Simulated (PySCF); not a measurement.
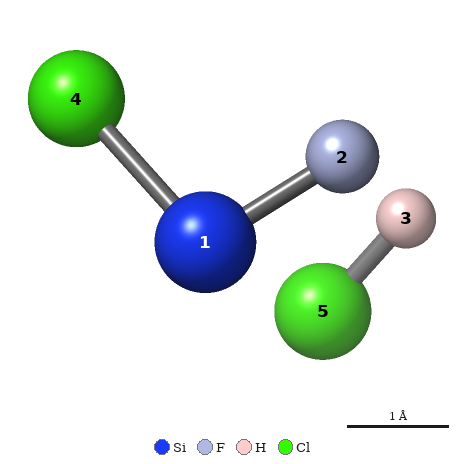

The atoms are numbered. The computed structure is the end point of a PBE0-D4/def2-TZVP optimisation. No frequency run is at hand to confirm it as a minimum.

### What is the geometry at Si1?

Si1 has 2 neighbours (F2 at 1.62, Cl4 at 2.09 Å); the arrangement is bent.

Cost: the PBE0-D4/def2-TZVP run behind this (5 atoms in its input) took 2.3 min of wall time on 4 threads of Arm Neoverse V1. The host was shared with other jobs, which can slow a run.
